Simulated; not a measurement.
## Run report: CuSn3, single-point calculation

The run: single-point calculation of CuSn3 (Pm-3m, 4 atoms in the cell). Method and program: DFT r2SCAN, scalar-relativistic, plane waves, PAW, no spin polarisation.

The structure was made by swapping elements on the sites of another compound; it need not be a known phase. It belongs to a series of runs on one base structure; here: Cu3Au (L1_2) type (Pm-3m, No. 221). Figures and captions count atoms from 1; the log counts them from 0 in places.

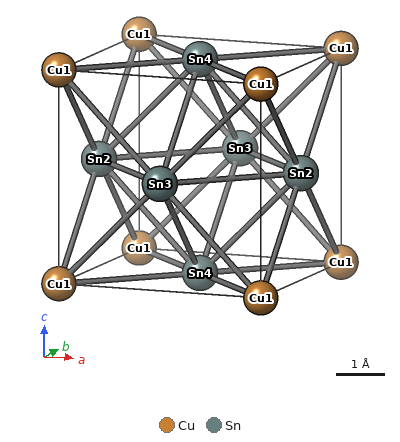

*The structure (ball-and-stick view of the cell of the calculation, seen slightly off an axis; atoms are numbered from 1 in the order of the input).*

Near neighbours in the crystal (not all of them lie inside the picture): Cu has 12 Sn at 3.22 Å; Sn has 4 Cu at 3.22 Å and 8 Sn at 3.22 Å.

### The input
```yaml
crystal:
  lattice:
    - [4.5479441289, 0.0, 0.0]
    - [0.0, 4.5479441289, 0.0]
    - [0.0, 0.0, 4.5479441289]
  atoms:
    - { symbol: Cu, position: [0.0, 0.0, 0.0] }
    - { symbol: Sn, position: [0.0, 0.5, 0.5] }
    - { symbol: Sn, position: [0.5, 0.0, 0.5] }
    - { symbol: Sn, position: [0.5, 0.5, 0.0] }
basis:
  ecutwfc: 500
kpoints:
  mp_grid: { grid: [4, 4, 4] }
hamiltonian:
  xc: r2scan
scf:
  occupations: { method: gaussian, width: 0.1 }
  lower_state_search: "off"
output:
  forces: true
  stress: true
  eigenvalues: true
```

Run on 1 thread of Intel Xeon (Granite Rapids), 192 GiB of memory available, shared host.

Run as:
```bash
dft run input.yaml --threads 1 --pin off --max-ram 2560MiB --backend cpu --events-out ev --progress --plain --runs-dir out
```

### The program's output
```
Engine: dft, x86_64-unknown-linux-gnu
Pseudopotentials: kind: paw
Pseudopotential: Cu, paw, valence charge 19, recommended cutoff 500 eV (meta_gga), Cu.paw
Pseudopotential: Sn, paw, valence charge 14, recommended cutoff 500 eV (meta_gga), Sn.paw
Functional definition: r2SCAN
  parameter k0 = 0.174
  parameter k1 = 0.065
  parameter a1 = 4.9479
  exchange = r2scan_x(k0 = k0, k1 = k1, a1 = a1)
  correlation = r2scan_c
Crystal: 4 atoms, lattice volume = 94.069 Å³
Basis set: ecut = 500 eV, 2373 PW (Γ), exchange–correlation on 144×144×144 points (64 copies of the dense FFT grid, shifted against one another)
Bands: 37, of which v1, the nominal top of the filled ones, is band 31 counted from 1 (30 counted from 0)
Symmetry: 48 space group operations
Space group: Pm-3m (ITA 221), of the structure as read, at distance tolerance 4.5e-5 Å
k-points: 10 of 64
Non-local potential: Cu, projectors of the file, l = 0: 3, l = 1: 2, l = 2: 3, l = 3: 1
Non-local potential: Sn, projectors of the file, l = 0: 2, l = 1: 2, l = 2: 2, l = 3: 2
PAW form: soft (Blöchl's): semilocal exchange-correlation on the pseudo side does not see the compensation charge
PAW frozen core: Cu, regenerated for the run's functional (the file was generated under x = pbe(κ = 0.804, μ = 0.2195149727645171), c = pbe(β = 0.06672455060314922))
PAW frozen core: Sn, regenerated for the run's functional (the file was generated under x = pbe(κ = 0.804, μ = 0.2195149727645171), c = pbe(β = 0.06672455060314922))
PAW one-centre angular grid: Cu, 590 points (default); XC on 160 Gauss nodes
PAW one-centre angular grid: Sn, 590 points (default); XC on 249 of its mesh's 2787 points in the sphere
Initial density: superposition of atomic densities (neutral atoms: chi_scale 0, normalization atom), corrected by the library's trained network
Initial wavefunctions: pseudopotential atomic-orbital guess
Functional: x = r2scan, c = r2scan; τ floored in thin density (d = 2e-4 eV/Å³)
SCF iter   1: F=-24745.418372 eV  HF=-24745.709562 eV  |F-HF|=2.91e-1  |Δ(HF+E_count)|=         —  Δρ=2.43e-2  dr2=3.46e-1  dr2_τ=2.00e-3  ethr=1.77e-3  ⟨swp⟩=6.9  Hψ=1558  notcnv=0  defer=2
preconditioner: auto → Resta (q_TF=auto, 2.538 Å⁻¹)  ε∞=3.5  [insulator: Δε(μ)=0.150 eV  Ē_g=17.696 eV  σ=0.100 eV  W_gap=0.58  n_scr=26 (ndim 8)  ℏωp=27.9 eV  f_vac=0.000  D(μ)=1.89/eV (n_scr^D=6)  ε∞_Penn≈3.5]
SCF iter   2: F=-24745.227753 eV  HF=-24745.752219 eV  |F-HF|=5.24e-1  |Δ(HF+E_count)|=   4.27e-2  Δρ=2.43e-2  dr2=3.71e-1  dr2_τ=2.39e-3  ethr=5.66e-4  ⟨swp⟩=2.0  Hψ=846  notcnv=0  defer=11
preconditioner: auto → Kerker (q_TF=auto, 2.538 Å⁻¹)  [metal: Δε(μ)=0.045 eV  Ē_g=17.537 eV  σ=0.100 eV  W_gap=0.25  n_scr=26 (ndim 8)  ℏωp=27.9 eV  f_vac=0.000  D(μ)=2.58/eV (n_scr^D=18)]
SCF iter   3: F=-24745.672965 eV  HF=-24745.675821 eV  |F-HF|=2.86e-3  |Δ(HF+E_count)|=   7.64e-2  Δρ=4.02e-3  dr2=1.01e-2  dr2_τ=1.18e-4  ethr=5.66e-4  ⟨swp⟩=2.0  Hψ=583  notcnv=0  defer=11
SCF iter   4: F=-24745.671767 eV  HF=-24745.675624 eV  |F-HF|=3.86e-3  |Δ(HF+E_count)|=   1.97e-4  Δρ=2.06e-3  dr2=5.22e-3  dr2_τ=3.65e-5  ethr=1.66e-5  ⟨swp⟩=2.0  Hψ=541  notcnv=0  defer=1
automatic band count: iteration 4 solves 36 bands in place of 37: the levels show a gap, and the empty bands left out lie too high to hold charge; the band table lists the bands solved (type scf.n_extra_bands for more)
SCF iter   5: F=-24745.673249 eV  HF=-24745.675512 eV  |F-HF|=2.26e-3  |Δ(HF+E_count)|=   1.12e-4  Δρ=1.60e-3  dr2=2.97e-3  dr2_τ=6.62e-6  ethr=8.55e-6  ⟨swp⟩=5.8  Hψ=938  notcnv=0  defer=5
automatic band count: iteration 5 solves 37 bands in place of 36: the levels no longer show a gap clear of their residuals, so the SCF keeps every band
SCF iter   6: F=-24745.675283 eV  HF=-24745.675298 eV  |F-HF|=1.58e-5  |Δ(HF+E_count)|=   2.13e-4  Δρ=1.47e-4  dr2=5.33e-5  dr2_τ=2.80e-7  ethr=4.87e-6  ⟨swp⟩=1.9  Hψ=512  notcnv=0  defer=5
SCF iter   7: F=-24745.675301 eV  HF=-24745.675305 eV  |F-HF|=4.44e-6  |Δ(HF+E_count)|=   6.64e-6  Δρ=5.36e-5  dr2=8.10e-6  dr2_τ=3.66e-8  ethr=8.74e-8  ⟨swp⟩=2.0  Hψ=476  notcnv=0  defer=6
SCF iter   8: F=-24745.675306 eV  HF=-24745.675306 eV  |F-HF|=1.25e-7  |Δ(HF+E_count)|=   1.08e-6  Δρ=1.65e-5  dr2=5.93e-7  dr2_τ=2.29e-9  ethr=1.33e-8  ⟨swp⟩=2.0  Hψ=477  notcnv=0  defer=6
SCF iter   9: F=-24745.675306 eV  HF=-24745.675306 eV  |F-HF|=2.07e-8  |Δ(HF+E_count)|=   1.45e-7  Δρ=5.76e-6  dr2=3.11e-8  dr2_τ=3.51e-10  ethr=1.64e-10  ⟨swp⟩=9.8  Hψ=1597  notcnv=0
SCF 1 converged in 9 iterations: F = -24745.675306 eV  dr2 = 3.11e-8
  greatest PAW one-centre occupation: 1.000 electrons in one spin orbital (limit 2), on the Cu atom at site 0 (counted from 0), in its partial waves of l = 0
SCF converged after 9 iterations
Free energy (F): -24745.675306 eV
Harris-Foulkes:  -24745.675306 eV  (|F-HF|=2.07e-8)
Internal energy: -24745.664755 eV  (E = F + TS)
E sigma→0 (E₀):  -24745.670031 eV
Entropy (-TS):   -0.010551 eV (-2.638 meV/atom)
Fermi energy:    11.405960 eV
--- Per-component energies (eV) ---
  E_band       = -719.319249
  E_kinetic    = 857.055085
  E_local      = -7567.153341  (includes V_loc(G=0)·N_el)
  E_nonlocal   = 306.901501
  E_hartree    = 3843.150929
  E_xc         = -1206.015761
  E_vxc        = -435.405428  (∫ρ·V_xc dr)
  E_paw        = -14162.576458  (= ΣΔE_a)
  E_vpaw       = -1595.880128  (= ΣTr[D̂ρ^β])
  E_aug_tail   = 0.000147  (compensation charges beyond the density's cutoff)
  E_vtau       = 28.852723  (kinetic-family band-sum trace: ∫τ·v_τ [+ j·A + Jᵃ·Aᵃ] dr)
  E_ewald      = -6818.931709
  E_core_change = 1.904852  (= ΣΔE_core)
  E_smearing   = -0.010551  (= −TS)
  E_closure    = -0.000000  (closes the sum)
  Σ components = -24745.675306   (vs F -24745.675306, Δ=0.00e0)
--- Forces (eV/Å), atoms counted from 1 ---
  atom   1  Cu    -0.00000000    -0.00000000     0.00000000
  atom   2  Sn     0.00000000    -0.00000000    -0.00000000
  atom   3  Sn     0.00000000    -0.00000000    -0.00000000
  atom   4  Sn     0.00000000    -0.00000000     0.00000000
  max |Σ_I F_I| component: 1.21e-28 eV/Å
--- Stress (GPa, compression-positive) ---
       -1.271355       0.000000      -0.000000
       -0.000000      -1.271355       0.000000
        0.000000       0.000000      -1.271355
  P = ⅓ Tr σ = -1.2714 GPa (-12.714 kbar)
--- Band table (eV; the first three rows and the last of 10) ---
  k-point 0: bands = ["-104.5536", "-60.4059", "-60.4059", "-60.4059", "-10.9689", "-10.9689", "-10.9689", "-10.9311", "-10.8554", "-10.8554", "-10.7522", "-10.7522", "-10.7522", "-10.6875", "-10.6875", "-10.6411", "-10.5907", "-10.5907", "-10.5907", "-0.2218", "6.8234", "6.8234", "8.0278", "8.0278", "8.0278", "8.9520", "8.9520", "8.9520", "9.3886", "9.3886", "11.2260", "14.5034", "14.5034", "14.5034", "16.0323", "16.0323", "16.0323"]
  k-point 1: bands = ["-104.5536", "-60.4059", "-60.4059", "-60.4059", "-10.9619", "-10.9187", "-10.9187", "-10.8989", "-10.8512", "-10.8271", "-10.7592", "-10.7539", "-10.7539", "-10.7151", "-10.6869", "-10.6662", "-10.6467", "-10.6467", "-10.5907", "0.2503", "4.3488", "7.1303", "8.2306", "8.2306", "8.8391", "8.9543", "9.1165", "9.2577", "9.2577", "10.2082", "13.0755", "13.0755", "13.3072", "13.3273", "14.1626", "15.9280", "15.9280"]
  k-point 2: bands = ["-104.5536", "-60.4059", "-60.4059", "-60.4059", "-10.9543", "-10.8578", "-10.8378", "-10.8139", "-10.8139", "-10.7831", "-10.7793", "-10.7793", "-10.7666", "-10.7606", "-10.7336", "-10.7336", "-10.7077", "-10.6856", "-10.5906", "1.2549", "2.4112", "7.6556", "8.3368", "8.3368", "8.5945", "8.9567", "8.9924", "10.3769", "10.3769", "11.0497", "11.0497", "11.0536", "12.3776", "12.5829", "16.8159", "16.8159", "17.8164"]
  k-point 9: bands = ["-104.5536", "-60.4059", "-60.4059", "-60.4059", "-10.8804", "-10.8804", "-10.8804", "-10.8705", "-10.8705", "-10.8705", "-10.8685", "-10.7225", "-10.7225", "-10.7144", "-10.7144", "-10.7144", "-10.6258", "-10.6258", "-10.6258", "4.3992", "4.3992", "4.3992", "5.9641", "7.2741", "7.2741", "7.2741", "9.0394", "9.0394", "9.2610", "9.2610", "9.2610", "9.7622", "18.8238", "18.8238", "19.3302", "19.3302", "19.3302"]
```

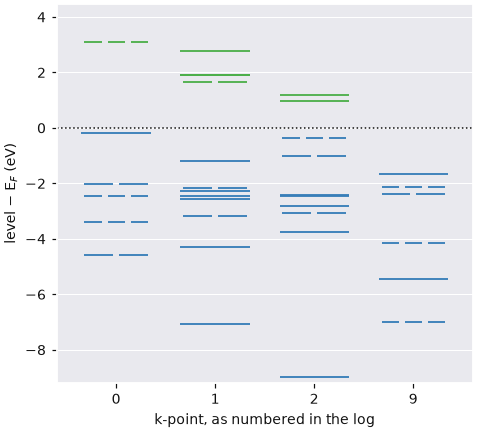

*Kohn–Sham levels near the Fermi level (dotted) at the few k-points that the log prints; levels within 0.02 eV of each other stand side by side.*

The system is metallic on the full mesh.

### Key numbers

| quantity | value |
| --- | --- |
| outcome | converged |
| space group (tolerance 0.01 Å) | Pm-3m (221) |
| electrons treated | 61 |
| free energy | −24745.6753 eV |
| Fermi energy | 11.406 eV |
| gap on the k-point mesh | none (metallic) |
| pressure | −1.27 GPa |
| largest force (length of the vector) | under 0.001 eV/Å |
| wall time | 3.8 s |
| peak memory | 0.61 GiB |
